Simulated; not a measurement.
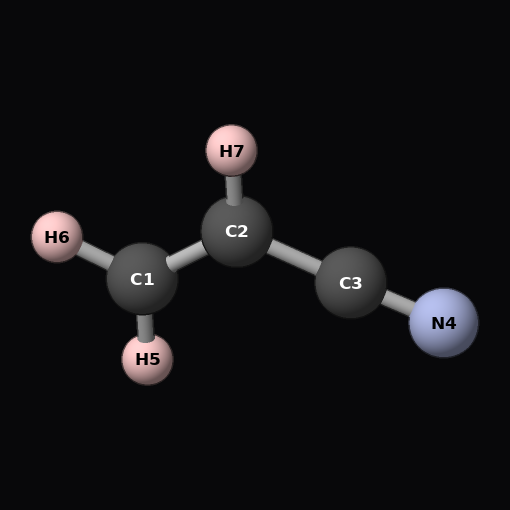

The questions are on Mulliken charges. The geometry was computed by an optimisation with PBE0-D4/def2-TZVP. No frequency run is at hand to confirm it as a minimum. Properties computed with RKS PBE0-D4/def2-TZVP.

List the Mulliken charges.

```json
{"atom": "C1", "value (e)": "−0.22"}
{"atom": "C2", "value (e)": "−0.03"}
{"atom": "C3", "value (e)": "−0.22"}
{"atom": "N4", "value (e)": "0.00"}
{"atom": "H5", "value (e)": "0.16"}
{"atom": "H6", "value (e)": "0.15"}
{"atom": "H7", "value (e)": "0.16"}
```

Mulliken values depend strongly on the basis set and can even reverse the polarity of a bond.

Timing: the PBE0-D4/def2-TZVP relaxation behind this (7 atoms in its input) took 1.7 s of wall time on 4 threads of Intel Xeon 6975P-C. The host was shared, so the time is rough. The program was a development build.
